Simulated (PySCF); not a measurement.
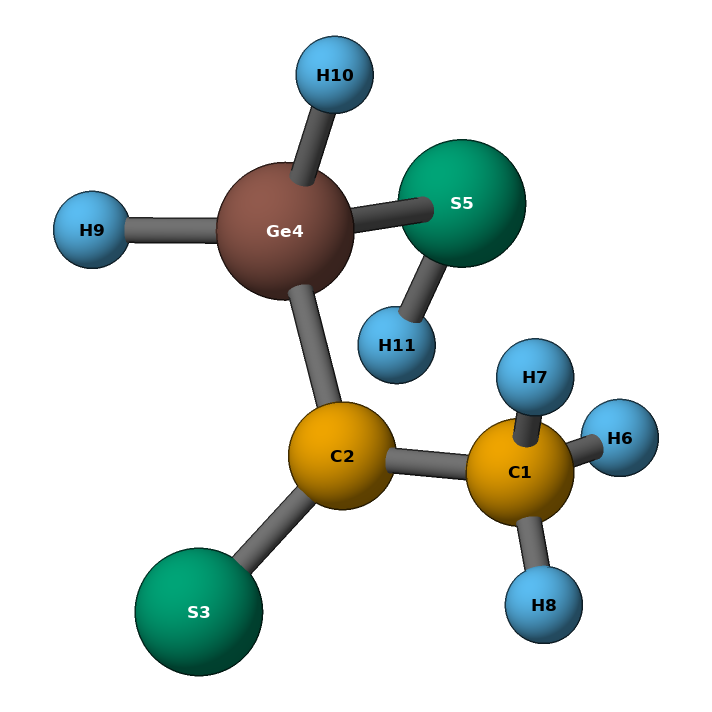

The geometry was computed by an optimisation with PBE0-D3(BJ)/def2-SVP. No frequency run is at hand to confirm it as a minimum. Properties computed with GIAO PBE0/pcSseg-1 NMR shielding, non-relativistic, gas phase (PySCF 2.14.0). Principal shieldings σ11 ≤ σ22 ≤ σ33, span Ω = σ33 − σ11, skew κ = 3(σiso − σ22)/Ω.

Question: Which C atom has the most anisotropic shielding?

Answer: C2, with a span of 477 ppm.

Give the shielding tensors of the C atoms.

```json
{"atom": "C1", "σ11": "100.3", "σ22": "130.4", "σ33": "177.6", "σiso": "136.1", "Ω": "77.3", "κ": "0.22"}
{"atom": "C2", "σ11": "−327.3", "σ22": "−233.0", "σ33": "149.6", "σiso": "−136.9", "Ω": "477.0", "κ": "0.60"}
```

Shieldings and span in ppm.

Timing: the PBE0/pcSseg-1 NMR shielding run behind this (11 atoms in its input) took 14 s of wall time on one thread (processor not recorded).
